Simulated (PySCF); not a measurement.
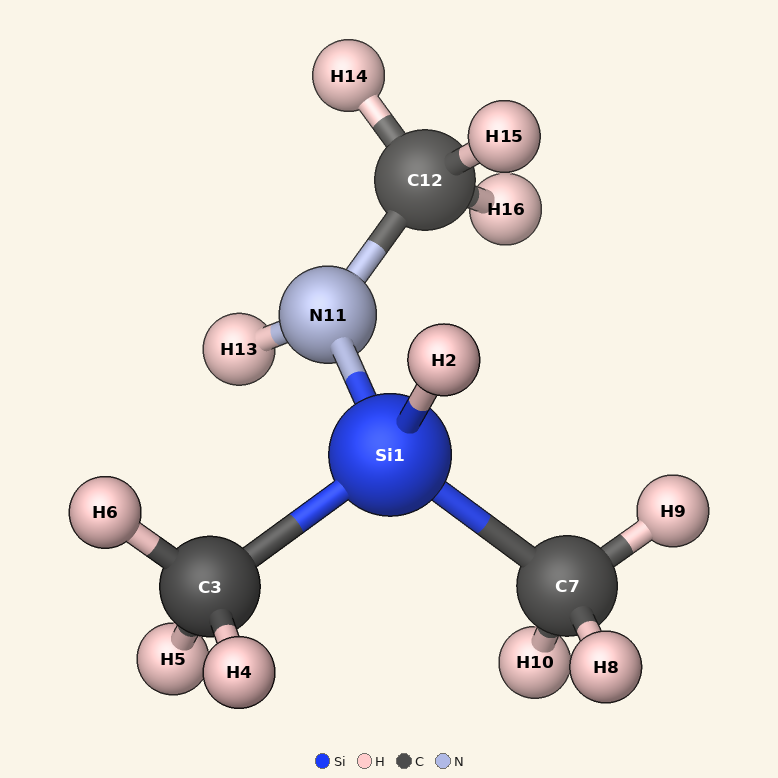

Computed geometry: PBE0-D3(BJ)/def2-SVP optimisation. No frequency run is at hand to confirm it as a minimum. Method: B3LYP/pcJ-1 indirect spin-spin coupling, non-relativistic, gas phase (PySCF 2.14.0). Isotopes: 13C, 1H, 15N, 29Si.

Give the spin–spin coupling constants of these pairs, with the number of bonds between them: Si1/C7, Si1/H2, N11/H13, Si1/H4, C3/N11, C7/N11, Si1/H15, H8/N11.

| pair | bonds apart | J (Hz) |
| --- | --- | --- |
| Si1, C7 | 1 | −50.9 |
| Si1, H2 | 1 | −212.4 |
| N11, H13 | 1 | −81.6 |
| Si1, H4 | 2 | 3.3 |
| C3, N11 | 2 | −3.3 |
| C7, N11 | 2 | −1.1 |
| Si1, H15 | 3 | −5.2 |
| H8, N11 | 3 | −2.4 |

Time and hardware: the B3LYP/pcJ-1 indirect spin-spin coupling run behind this (16 atoms in its input) needed 46 s of wall time on one thread of Arm Neoverse V1, with a peak memory of 1 GiB. The host was shared with other jobs.
